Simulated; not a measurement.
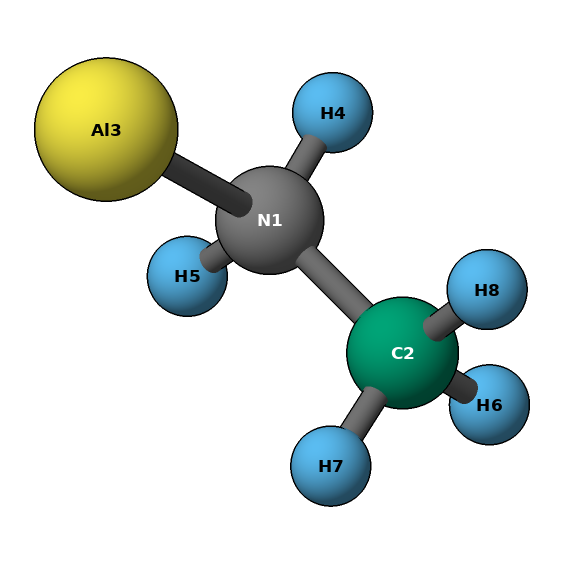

The questions are on Mulliken charges. The species is neutral and a spin doublet. The computed structure is the end point of a PBE0-D4/def2-TZVP optimisation. No frequency run is at hand to confirm it as a minimum. Method: UKS PBE0-D4/def2-TZVP.

Give the Mulliken charges atom by atom.

| atom | value (e) |
| --- | --- |
| N1 | −0.39 |
| C2 | −0.31 |
| Al3 | −0.27 |
| H4 | 0.26 |
| H5 | 0.26 |
| H6 | 0.14 |
| H7 | 0.16 |
| H8 | 0.16 |

Mulliken values depend strongly on the basis set and can even reverse the polarity of a bond.

Run time: the PBE0-D4/def2-TZVP run behind this (8 atoms in its input) took 84 s (wall time) on 2 threads of Arm Neoverse V1. The host was shared with other jobs. The program was a development build.
